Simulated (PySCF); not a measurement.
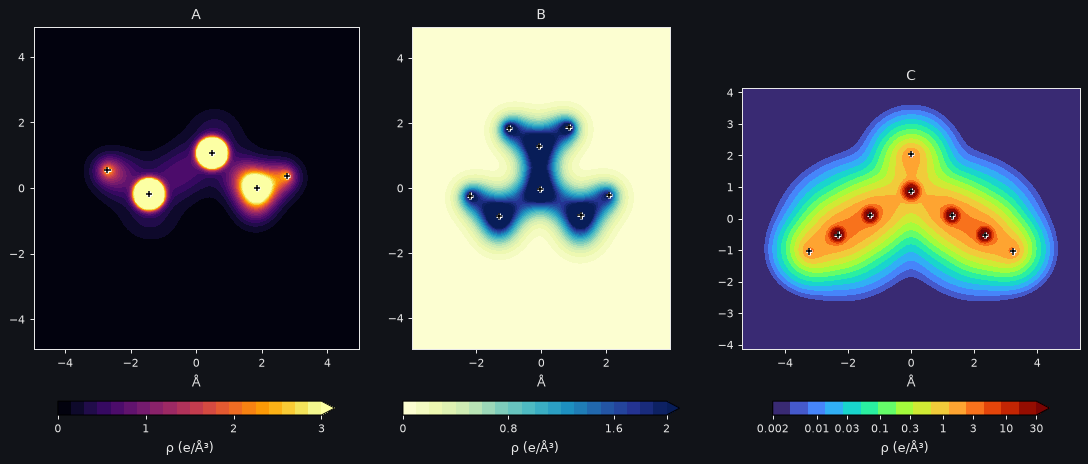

The electron density of 3 systems, each on a plane through atoms (crosses mark nuclei in the plane).

All numbers below come from PBE0/pcSseg-1, SCF density, gas phase, non-relativistic in PySCF 2.14.0.

System 1: C4H3B, the molecular plane. Geometry: GFN2-xTB.

```xyz
8

C     2.0629   -1.0036    1.0442
C     1.2569   -0.1986    0.6483
B     0.2484    0.8028    0.1553
C    -1.1936    0.3875    0.0531
C    -2.3513    0.0609   -0.0300
H     2.7688   -1.7042    1.3878
H     0.5787    1.8871   -0.1441
H    -3.3617   -0.2224   -0.1044
```

System 2: CH10N2OSi2, the plane of atoms Si3, Si5 and N6. Geometry: GFN2-xTB.

```xyz
16

C     2.0340    0.9424    0.0015
O     1.7299   -0.2955   -0.5602
Si    0.3255   -1.1126   -0.4425
N     0.1471   -1.6378    1.2044
Si   -1.5414    0.1248   -0.9319
N    -1.7438    1.3270    0.2956
H     3.0185    1.2463   -0.3585
H     1.2950    1.6939   -0.2885
H     2.0560    0.8800    1.0926
H     0.6971   -2.1653   -1.3945
H    -0.6712   -2.1666    1.4597
H     0.9553   -2.0325    1.6637
H    -1.4833    0.9301   -2.1603
H    -2.7288   -0.7454   -1.1018
H    -1.5618    1.0709    1.2532
H    -2.5356    1.9493    0.2563
```

System 3: C4H8AlCl, the plane of atoms C2, C1 and H8. Geometry: GFN2-xTB.

```xyz
14

C     1.0815    0.7686    1.4774
C     0.6293    0.2100    0.3610
C     0.8785   -1.2297    0.0340
C    -0.2190    0.9327   -0.6369
Al   -2.0186    0.0470   -0.4829
Cl   -2.8991   -0.3974    1.2845
H     1.6701    0.2172    2.1911
H     0.8995    1.8045    1.7073
H     1.3727   -1.7514    0.8493
H    -0.0868   -1.7208   -0.1672
H     1.4861   -1.3234   -0.8658
H    -0.1859    2.0102   -0.4464
H     0.1712    0.7741   -1.6499
H    -2.7802   -0.3421   -1.7624
```

Which map belongs to which system?

Panel A is system 2, CH10N2OSi2: the plane holds Si, N and H. Si–N (1.73 Å): ρ is about 1.1 e/Å³ halfway. Panel B is system 3, C4H8AlCl: the plane holds C and H. C–C (1.33 Å): ρ is about 2.3 e/Å³ halfway. Panel C is system 1, C4H3B: the plane holds C, B and H. C–C (1.21 Å): the density is about 2.8 e/Å³ at the midpoint.

Run times: 3 timed runs behind this (PBE0/pcSseg-1 NMR shielding; inputs of 8 to 16 atoms) took 6 to 22 s of wall time each, on one thread of Arm Neoverse V1 or Arm Neoverse V2. The hosts were shared with other jobs.
